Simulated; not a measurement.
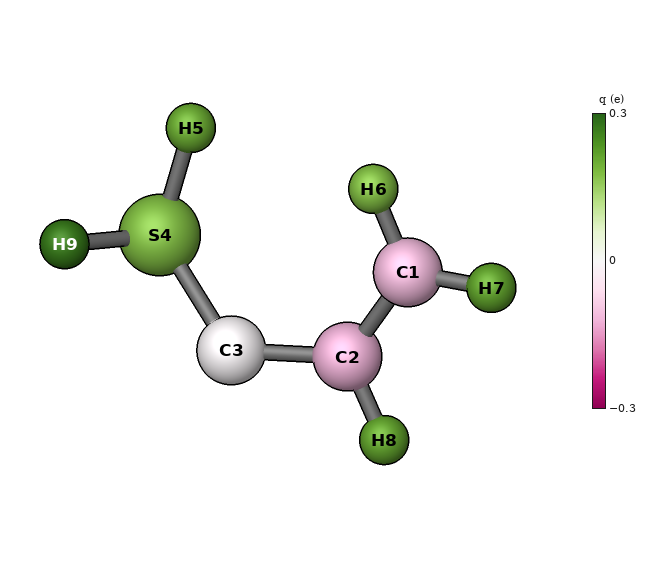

Atoms are coloured by their Mulliken charges. Charge +1, singlet. The geometry was computed by an optimisation with PBE0-D4/def2-TZVP. No frequency run is at hand to confirm it as a minimum. Properties computed with RKS PBE0-D4/def2-TZVP.

Q: Which atom carries the highest charge (most positive or least negative)?

A: H9 (0.27 e).

Q: And the lowest?

A: C2 (−0.12 e).

Give the Mulliken charges atom by atom.

| atom | value (e) |
| --- | --- |
| C1 | −0.11 |
| C2 | −0.12 |
| C3 | −0.01 |
| S4 | 0.17 |
| H5 | 0.20 |
| H6 | 0.17 |
| H7 | 0.21 |
| H8 | 0.21 |
| H9 | 0.27 |

Mulliken values depend strongly on the basis set and can even reverse the polarity of a bond.

The PBE0-D4/def2-TZVP run behind this (9 atoms in its input) needed 26 s (wall time) on 2 threads of Arm Neoverse V2. The host was shared with other jobs. The program was a development build.
